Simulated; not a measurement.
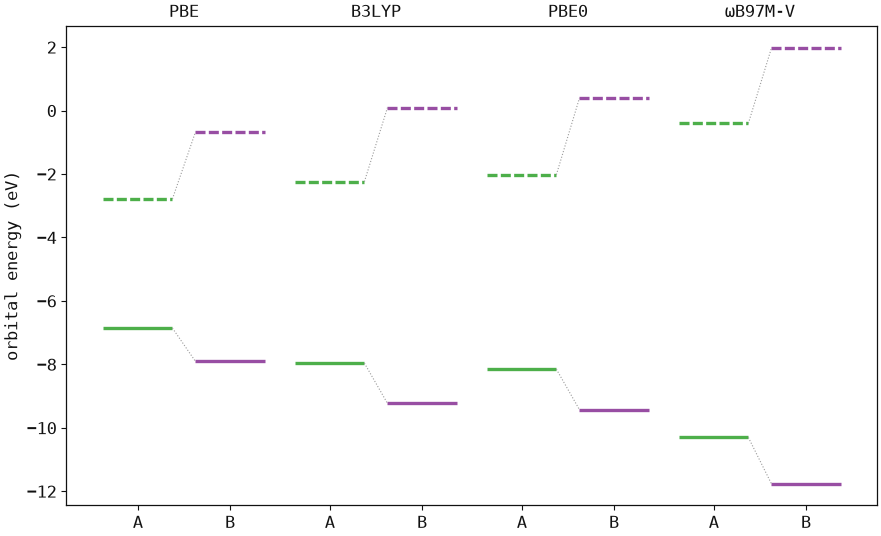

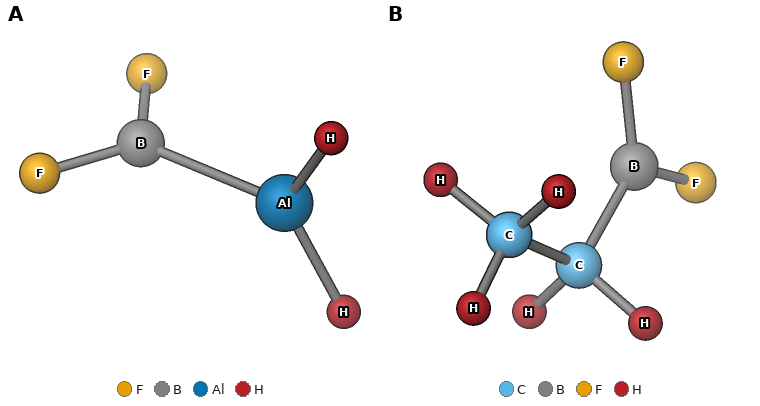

One change: A, AlBH₂F₂ (SMILES F[B](F)[AlH2]), becomes B, C₂H₅BF₂ (SMILES CCB(F)F). AlH₂ on B is replaced by C₂H₅. HOMO (solid) and LUMO (dashed) computed in def2-TZVPP at PBE0-D4/def2-TZVP geometries, both minima by their frequencies, gas phase. Empty levels above zero depend strongly on the basis.

What does the change do to HOMO and LUMO?

PBE: the HOMO falls by 1.05 eV, the LUMO rises by 2.11 eV, and the separation goes from 4.07 to 7.23 eV. B3LYP: the HOMO falls by 1.27 eV, the LUMO rises by 2.33 eV, and the separation goes from 5.72 to 9.32 eV. PBE0: the HOMO falls by 1.27 eV, the LUMO rises by 2.41 eV, and the separation goes from 6.13 to 9.82 eV. ωB97M-V: the HOMO falls by 1.46 eV, the LUMO rises by 2.37 eV, and the separation goes from 9.90 to 13.73 eV.

Do the functionals agree on the effect?

They agree on the direction for both levels; the HOMO shift lies between −1.46 and −1.05 eV and the LUMO shift between 2.11 and 2.41 eV, while the separations themselves differ by up to 6.5 eV between functionals.

Known limits of this run: one conformer of each flexible molecule.
